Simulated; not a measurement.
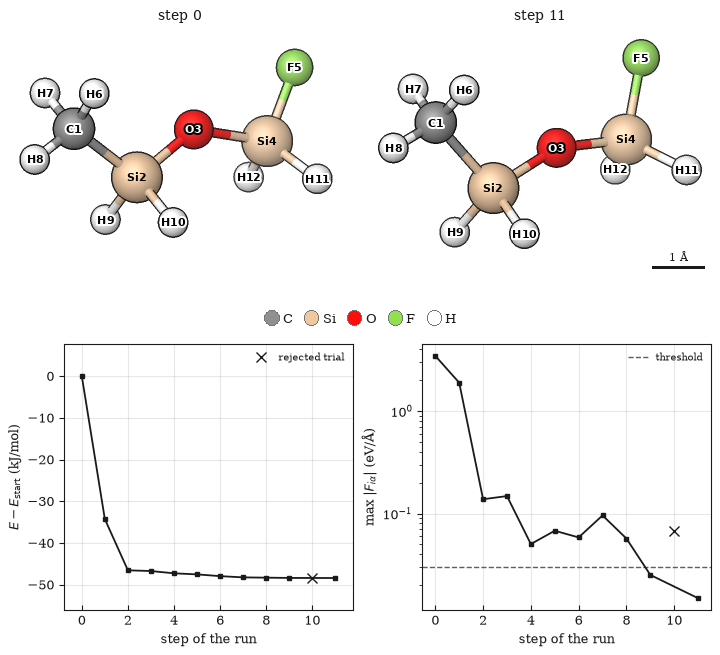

First and last geometry of a relaxation of CH$_{7}$FOSi$_{2}$ (coarse preliminary run), with the history of the run. Style: ball-and-stick. Shown at a tilt.

The start comes from a force field.

The calculation used an electronic-structure code, RKS PBE-D4/def2-SVP. (force threshold 0.03 eV/Å; at most 200 steps)

### What do the curves and the structures tell?

It converged. The energy falls by 48.4 kJ/mol in 10 accepted moves (11 points after the start). The largest force component goes from 3.5 to 0.015 eV/Å. The line search rejected the trial step at point 10 of the run, counted from 0. The forces were under the threshold at step 9 (counted from 0), but the run went on from there. The largest moves after the best rigid fit, 0.37 Å, are those of O3 and F5. By element the largest moves are F 0.37 Å, O 0.36 Å, H 0.33 Å, Si 0.23 Å, C 0.13 Å. Some distances before and after: O3–Si4 1.758 → 1.647 Å, C1–Si2 1.782 → 1.874 Å, Si4–F5 1.568 → 1.633 Å, Si4–H12 1.435 → 1.499 Å. Bond angles that change, for instance: Si2–O3–Si4 137.5° → 157.7°, H6–C1–H7 103.2° → 108.2°, Si2–C1–H6 115.1° → 110.9°.

Run time: a run of the calculation behind this (12 atoms in its input) took 25 s of wall time on 4 threads of Arm Neoverse N1. Command: `dft run in.yaml --threads 4 --pin off --events-out ev --progress --plain --max-ram 10444MiB`. The host was shared with other jobs. The program was a development build.
